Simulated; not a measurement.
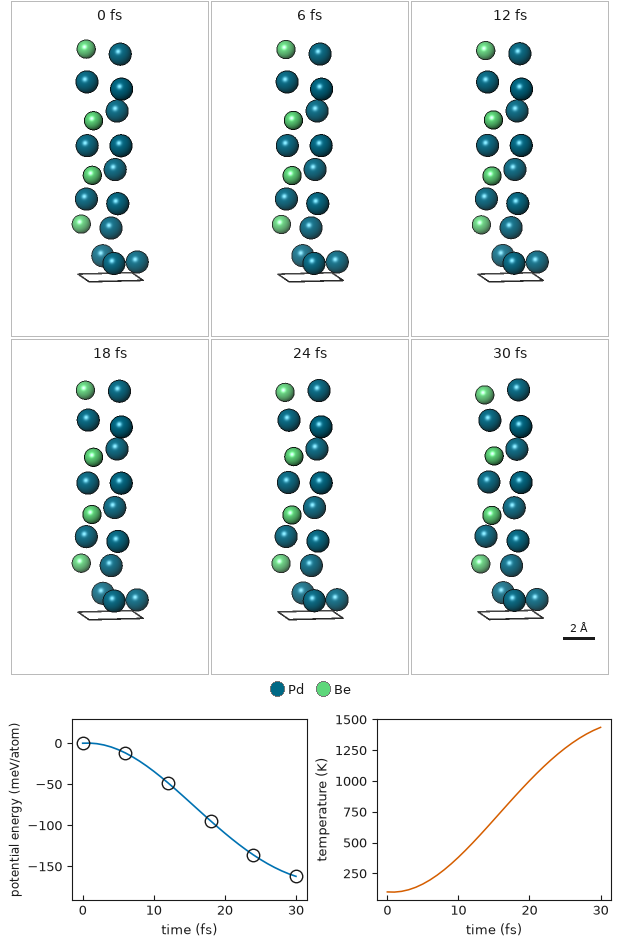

First-principles dynamics of a slab of composition BePd3 (16 atoms in the cell), 30 fs long. Frames and the history of the run. A spheres-only model of the simulation cell, with the vacuum cut short, seen slightly off an axis.

Method: DFT, PAW plane waves, PBE. Settings: plane-wave cutoff 420 eV; k-point mesh 4 × 4 × 1; cold smearing 0.15 eV; constant energy (NVE); velocities drawn for 100 K; time step 1 fs.

Input
```yaml
crystal:
  lattice:
    - [3.640709, 0.0, 0.0]
    - [0.043528, -3.763214, 0.0]
    - [0.0, 0.0, 23.175209]
  atoms:
    - { symbol: Pd, position: [0.541855, 0.992803, 0.039412] }
    - { symbol: Pd, position: [0.46403, 0.026562, 0.211095] }
    - { symbol: Pd, position: [0.406702, 0.012051, 0.378598] }
    - { symbol: Pd, position: [0.393434, 0.024557, 0.541911] }
    - { symbol: Pd, position: [0.015268, 0.450901, 0.031361] }
    - { symbol: Pd, position: [0.938477, 0.543432, 0.214817] }
    - { symbol: Pd, position: [0.943385, 0.450429, 0.371291] }
    - { symbol: Pd, position: [0.94202, 0.476981, 0.555007] }
    - { symbol: Pd, position: [0.481869, 0.546402, 0.12924] }
    - { symbol: Pd, position: [0.411726, 0.510578, 0.298647] }
    - { symbol: Pd, position: [0.364613, 0.560547, 0.466471] }
    - { symbol: Pd, position: [0.320059, 0.502853, 0.631946] }
    - { symbol: Be, position: [0.942059, 0.986308, 0.13264] }
    - { symbol: Be, position: [0.933789, 0.038424, 0.294752] }
    - { symbol: Be, position: [0.914996, 0.02079, 0.452798] }
    - { symbol: Be, position: [0.858355, 0.948497, 0.63882] }
kpoints:
  mp_grid: { grid: [4, 4, 1] }
magnetization:
  spin_polarized: false
scf:
  occupations: { method: cold, width: 0.15 }
hamiltonian:
  pseudopotentials: { kind: paw }
  xc: pbe
basis:
  ecutwfc: 420
md:
  timestep: 1.0
  n_steps: 30
  ensemble: nve
  temperature: 100.0
  initial_velocities: maxwell_boltzmann
  seed: 526566
```

Command:
```bash
dft run input.yaml --threads 2 --pin off --max-ram 2560MiB --backend cpu --events-out ev --progress --plain --runs-dir out
```

Question: What happens in this trajectory?

Answer: The mean temperature in the second half is 1113 K (standard deviation 237 K). It is well above the start because potential energy is released as heat. The potential energy is still drifting at the end, so the run hasn't reached equilibrium. The potential energy in the second half lies on average 123 meV per atom below the first frame. The first frame is far from relaxed (forces up to 6.5 eV/Å), so much of the motion is the structure settling. In the second half of the run the atoms are, in the root-mean-square, this far from where they began (common drift taken out): Be 0.21 Å, Pd 0.08 Å. The run lasts only 30 fs, too short to tell vibration from diffusion. The total energy stays between −0.09 and 0 meV per atom of its start. A straight-line fit has a slope that amounts to −0.1 meV per atom over 30 fs (0.1 % of the mean kinetic energy), and the ripple about it is under 0.1 % of the kinetic energy's fluctuation. With a drift under 2 % and a ripple under 7 %, the integration is accurate.

Limits of the set-up: the k-point mesh is coarse for a cell with partly filled bands.

The run took about 23 core-minutes on a shared host.
